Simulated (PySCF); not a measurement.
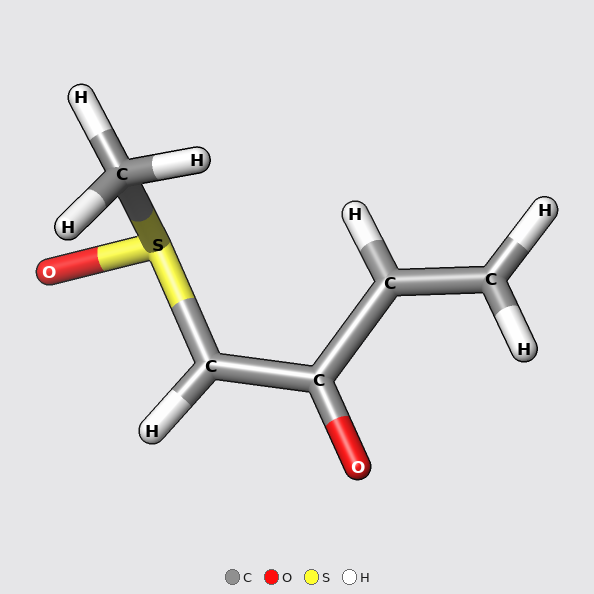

State: charge −1, singlet. The computed structure is the end point of a GFN2-xTB optimisation. No frequency run is at hand to confirm it as a minimum. Properties computed with CAM-B3LYP/def2-SVPD, gas phase (PySCF 2.14.0).

Estimate the HOMO energy (Kohn–Sham orbital).

Answer. −2.39 eV.

Give the mean static polarisability at this level.

Answer. 109.0 bohr³.

Timing: the TDDFT CAM-B3LYP/def2-SVPD run behind this (15 atoms in its input) needed 95 s on one thread of Arm Neoverse N1, with a peak memory of 1 GiB. The host was shared with other jobs, which can slow a run.
